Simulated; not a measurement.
```sh
dft run in.yaml --threads 2 --pin off --events-out ev --progress --plain --max-ram 22528MiB --backend cpu
```

```yaml
crystal:
  periodic: [false, false, false]
  atoms:
    - {symbol: O, position_ang: [1.188970, -1.218134, 1.258831]}
    - {symbol: S, position_ang: [0.553253, -0.844771, 0.028717]}
    - {symbol: O, position_ang: [0.679208, -1.634360, -1.161827]}
    - {symbol: C, position_ang: [0.352072, 0.854679, -0.221112]}
    - {symbol: C, position_ang: [-0.930596, 0.028649, 0.191069]}
    - {symbol: H, position_ang: [0.756954, 1.519866, 0.532254]}
    - {symbol: H, position_ang: [0.383115, 1.214693, -1.242574]}
    - {symbol: H, position_ang: [-1.678415, -0.112866, -0.580101]}
    - {symbol: H, position_ang: [-1.304571, 0.192244, 1.194733]}
basis:
  gaussian: {orbitals: def2-TZVPP}
total_charge: 1
magnetization: {spin_polarized: true, initial_magnetization: 1}
hamiltonian: {xc: {name: B3LYP}, dispersion: d4}
```

Geometry: the geometry of the neutral molecule.

What structure does this define?

It has 9 atoms: 2 carbon, 4 hydrogen, 2 oxygen and 1 sulfur (C2H4O2S(+)). It is an open-shell species.

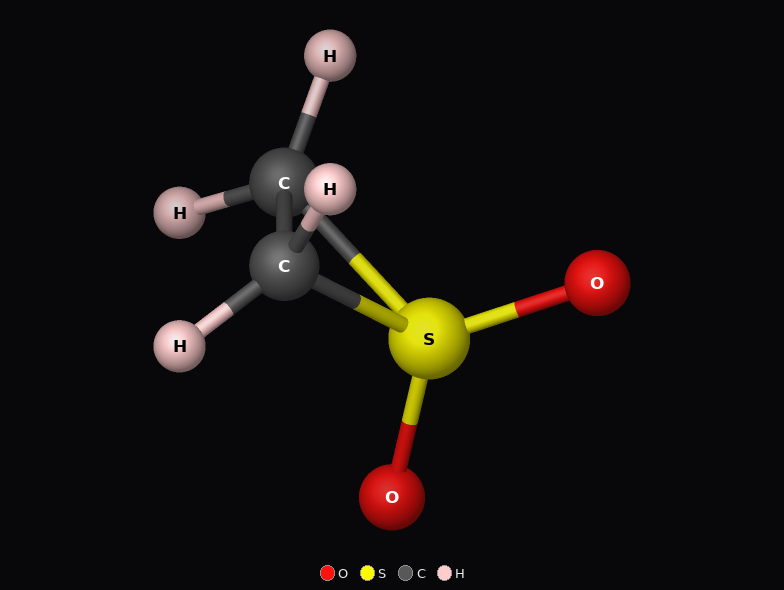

Timing: the B3LYP-D4/def2-TZVPP run behind this (9 atoms in its input) needed 10 s on 2 threads of AMD EPYC 7R13. The host was shared with other jobs. The program was a development build.
